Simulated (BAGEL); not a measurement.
# AlH (SMILES [AlH]): MRCI(4,5)/6-31G(d) (density fitting with cc-pvqz-jkfit, spherical functions)

Aim: the vertical ionisation energy of AlH at MRCI(4,5)/6-31G* (density fitting with cc-pvqz-jkfit, spherical functions), from 2 runs. 

The results are computed with BAGEL 1.2.2.

4 further runs of the same task are left out: 4 set aside as unsound or not needed.

**1. The system as given**

AlH has 2 atoms, charge 0, and is taken as a singlet. SMILES: `[AlH]`. Geometry: relaxed at PBE0-D4/def2-TZVP.

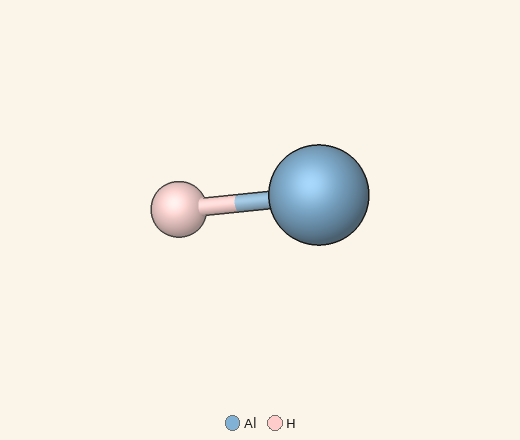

Viewed from a chosen angle; aluminium light blue, hydrogen pink.

**2. A single-point energy at MRCI(4,5)/6-31G(d) (density fitting with cc-pvqz-jkfit, spherical functions)**

File input.json:

```json
{ "bagel" : [

{
  "title" : "molecule",
  "basis" : "6-31gs.json",
  "df_basis" : "cc-pvqz-jkfit",
  "angstrom" : "true",
  "geometry" : [
    { "atom" : "Al", "xyz" : [    0.000000,    0.000000,   -0.025640 ] },
    { "atom" : "H", "xyz" : [    0.000000,    0.000000,    1.639110 ] }
  ]
},
{
  "title" : "hf"
},
{
  "title" : "casscf",
  "nstate" : 1,
  "nact" : 5,
  "nclosed" : 5,
  "maxiter" : 200,
  "natocc" : "true"
},
{
  "title" : "print",
  "file" : "orbitals.molden",
  "orbitals" : "true"
},
{
  "title" : "smith",
  "method" : "mrci",
  "ncore" : 5
}

]}
```

The basis set 6-31G* is read from a file made from the Basis Set Exchange's data (not shown).

Command:

```sh
BAGEL_NUM_THREADS=1 BAGEL input.json > input.out
```

Output:

```text
* using 1 threads per process

  ===============================================================
  ===============================================================

  *** Geometry ***

  { "atom" : "Al", "xyz" : [      0.000000,      0.000000,     -0.048453 ] },
  { "atom" : "H", "xyz" : [      0.000000,      0.000000,      3.097469 ] },

  Number of auxiliary basis functions:      199

  Since a DF basis is specified, we compute 2- and 3-index integrals:
    o Being stored without compression. Storage requirement is 0.001 GB

  Number of basis functions:       20
  Number of electrons      :       14

    * METHOD: MOLECULE                             0.02

  *** RHF ***

  === Nuclear Repulsion ===
     4.1323344278

      * DIIS with orbital gradients will be used.

  === RHF iteration (6-31gs.json) ===
      0       -242.42349933          0.00818974           0.00
      1       -242.43596466          0.00242201           0.00
      2       -242.43714354          0.00066793           0.00
      3       -242.43725213          0.00005032           0.00
      4       -242.43725355          0.00000846           0.00
      5       -242.43725360          0.00000050           0.00
      6       -242.43725360          0.00000008           0.00
      7       -242.43725360          0.00000001           0.00
    * SCF iteration converged.

    * Permanent dipole moment:
           (    0.000000,     0.000000,    -0.158660) a.u.

    * METHOD: HF                                   0.03

  ---------------------------
      CASSCF calculation
  ---------------------------

    * nstate   :      1
    * nclosed  :      5
    * nact     :      5
    * nvirt    :     10
  === CASSCF iteration (6-31gs.json) ===

    * Using the second-order algorithm

      0  0      -242.44956943     3.24e-03      0.00

      1  0      -242.47695695     3.24e-03      0.01

      2  0      -242.48003653     9.83e-04      0.01

      3  0      -242.48007632     3.21e-04      0.01

      4  0      -242.48008054     1.16e-04      0.01

      5  0      -242.48008112     4.28e-05      0.01

      6  0      -242.48008121     1.60e-05      0.01

      7  0      -242.48008122     5.98e-06      0.01

      8  0      -242.48008122     2.25e-06      0.01

      9  0      -242.48008122     8.43e-07      0.01

     10  0      -242.48008122     3.17e-07      0.01

     11  0      -242.48008122     1.19e-07      0.01

     12  0      -242.48008122     4.45e-08      0.01

     13  0      -242.48008122     1.67e-08      0.01

     14  0      -242.48008122     6.37e-09      0.01

    * Second-order optimization converged. *

     guess   0:   closed 11...                open .....

  === FCI iteration ===

      0  0      -242.43655862     1.81e-02      0.00
      1  0      -242.47793467     5.19e-03      0.00
      2  0      -242.48004750     6.52e-04      0.00
      3  0      -242.48008011     1.08e-04      0.00
      4  0      -242.48008121     1.23e-05      0.00
      5  0      -242.48008122     1.60e-06      0.00
      6  0      -242.48008122     2.76e-07      0.00
      7  0      -242.48008122     4.09e-08      0.00
      8  0      -242.48008122     5.02e-09      0.00
      9  0      -242.48008122     2.68e-10      0.00
     10  0 *    -242.48008122     5.98e-12      0.00

     * ci vector, state   0, <S^2> = 0.0000
       22...     0.9645982462
       2.2..    -0.1704319320
       2..2.    -0.1704319320
       .2..2    -0.0928712508

    * METHOD: CASSCF                               0.17

    * METHOD: PRINT                                0.00

  === SMITH program ===

    * freezing 5 orbitals
    * XMS rotation is only appropriate for CASPT2, and will not be used with mrci

    * Approximate memory requirement for SMITH calulation per MPI process:
      o Storage requirement for T-amplitude, lambda, and residual is 0.00 GB
      o Storage requirement for MO integrals is 0.00 GB
    * Calculating and saving rdm4

    * Zeroth order energy : state  0       -1.4320827013

      ---- iteration ----

        0   0  -242.49711851     0.00867002      0.21
        1   0  -242.49798719     0.00244019      0.20
        2   0  -242.49807276     0.00082981      0.21
        3   0  -242.49808337     0.00020513      0.21
        4   0  -242.49808437     0.00006028      0.21
        5   0  -242.49808444     0.00001653      0.22
        6   0  -242.49808445     0.00000580      0.21
        7   0  -242.49808445     0.00000161      0.21
        8   0  -242.49808445     0.00000053      0.21

      -------------------

        0   0  -242.49836207     0.00000000      0.00

    * METHOD: SMITH                                1.93

  ===============================================================
```

Run time: 2.3 s. Hardware: 1 thread of Arm Neoverse V2, shared host.

**3. The doublet cation at the same level**

File job.json:

```json
{ "bagel" : [

{
  "title" : "molecule",
  "basis" : "6-31gs.json",
  "df_basis" : "cc-pvqz-jkfit",
  "angstrom" : true,
  "geometry" : [
    { "atom" : "Al", "xyz" : [    0.000000,    0.000000,   -0.025640 ] },
    { "atom" : "H", "xyz" : [    0.000000,    0.000000,    1.639110 ] }
  ]
},
{ "title" : "hf", "charge" : 2 },
{ "title" : "casscf", "nstate" : 1, "nact" : 5, "nclosed" : 5, "charge" : 1, "nspin" : 1, "maxiter" : 200, "natocc" : true },
{ "title" : "print", "file" : "orbitals.molden", "orbitals" : true },
{ "title" : "smith", "method" : "mrci", "ncore" : 5 }

]}
```

The basis set 6-31G* is read from a file made from the Basis Set Exchange's data (not shown).

Command:

```sh
BAGEL_NUM_THREADS=1 BAGEL job.json > job.out
```

Output:

```text
* using 1 threads per process

  ===============================================================
  ===============================================================

  *** Geometry ***

  { "atom" : "Al", "xyz" : [      0.000000,      0.000000,     -0.048453 ] },
  { "atom" : "H", "xyz" : [      0.000000,      0.000000,      3.097469 ] },

  Number of auxiliary basis functions:      199

  Since a DF basis is specified, we compute 2- and 3-index integrals:
    o Being stored without compression. Storage requirement is 0.001 GB

  Number of basis functions:       20
  Number of electrons      :       14

    * METHOD: MOLECULE                             0.02

  *** RHF ***

  === Nuclear Repulsion ===
     4.1323344278

      * DIIS with orbital gradients will be used.

  === RHF iteration (6-31gs.json) ===
      0       -241.53920119          0.01400871           0.00
      1       -241.56052532          0.00243631           0.00
      2       -241.56141278          0.00037039           0.00
      3       -241.56142956          0.00004012           0.00
      4       -241.56142968          0.00000512           0.00
      5       -241.56142968          0.00000030           0.00
      6       -241.56142968          0.00000003           0.00
      7       -241.56142968          0.00000000           0.00
    * SCF iteration converged.

    * Permanent dipole moment:
           (    0.000000,     0.000000,     0.651354) a.u.

    * METHOD: HF                                   0.03

  ---------------------------
      CASSCF calculation
  ---------------------------

    * nstate   :      1
    * nclosed  :      5
    * nact     :      5
    * nvirt    :     10
  === CASSCF iteration (6-31gs.json) ===

    * Using the second-order algorithm

      0  0      -242.18151447     1.59e-02      0.00

      1  0      -242.19741124     1.63e-03      0.01

      2  0      -242.19821325     3.87e-04      0.01

      3  0      -242.19822766     9.72e-05      0.01

      4  0      -242.19822860     2.43e-05      0.01

      5  0      -242.19822868     6.19e-06      0.01

      6  0      -242.19822868     1.61e-06      0.01

      7  0      -242.19822868     4.24e-07      0.01

      8  0      -242.19822868     1.14e-07      0.01

      9  0      -242.19822868     3.09e-08      0.01

     10  0      -242.19822868     8.59e-09      0.01

    * Second-order optimization converged. *

     guess   0:   closed 1....                open .1...

  === FCI iteration ===

      0  0      -242.16264396     2.34e-02      0.00
      1  0      -242.19609788     5.62e-03      0.00
      2  0      -242.19803089     1.42e-03      0.00
      3  0      -242.19821173     4.23e-04      0.00
      4  0      -242.19822784     1.28e-04      0.00
      5  0      -242.19822867     1.66e-05      0.00
      6  0      -242.19822868     1.47e-06      0.00
      7  0      -242.19822868     1.42e-07      0.00
      8  0      -242.19822868     1.04e-08      0.00
      9  0      -242.19822868     3.57e-10      0.00
     10  0 *    -242.19822868     7.20e-16      0.00

     * ci vector, state   0, <S^2> = 0.7500
       2a...     0.9756144483
       aba..    -0.1145146602
       .a2..     0.0743917666
       a...2     0.0713136025
       a..2.     0.0713136025
       .a.2.     0.0664185733
       .a..2     0.0664185733
       aab..    -0.0588582864
       baa..    -0.0556563738

    * METHOD: CASSCF                               0.12

    * METHOD: PRINT                                0.00

  === SMITH program ===

    * freezing 5 orbitals
    * XMS rotation is only appropriate for CASPT2, and will not be used with mrci

    * Approximate memory requirement for SMITH calulation per MPI process:
      o Storage requirement for T-amplitude, lambda, and residual is 0.00 GB
      o Storage requirement for MO integrals is 0.00 GB
    * Calculating and saving rdm4

    * Zeroth order energy : state  0       -1.8562455118

      ---- iteration ----

        0   0  -242.20707645     0.00343598      0.22
        1   0  -242.20728900     0.00059712      0.22
        2   0  -242.20729698     0.00014218      0.22
        3   0  -242.20729748     0.00003585      0.22
        4   0  -242.20729751     0.00000840      0.22
        5   0  -242.20729752     0.00000165      0.22
        6   0  -242.20729752     0.00000040      0.21

      -------------------

        0   0  -242.20736032     0.00000000      0.00

    * METHOD: SMITH                                1.55

  ===============================================================
```

Run time: 1.9 s. Hardware: 1 thread of Arm Neoverse V2, shared host.

**4. What came out**

At MRCI(4,5)/6-31G* (density fitting with cc-pvqz-jkfit, spherical functions), 5 core orbitals frozen:

```
                                          quantity          value
                         singlet AlH: total energy  -242.49808 Eh
                      doublet cation: total energy  -242.20730 Eh
vertical ionisation energy (to the doublet cation)       7.913 eV
```

What this shows: Removing an electron at fixed nuclei costs 7.91 eV (763 kJ/mol). With the Davidson correction the energy (singlet AlH) is -242.49836 Eh. With the Davidson correction the energy (doublet cation) is -242.20736 Eh.
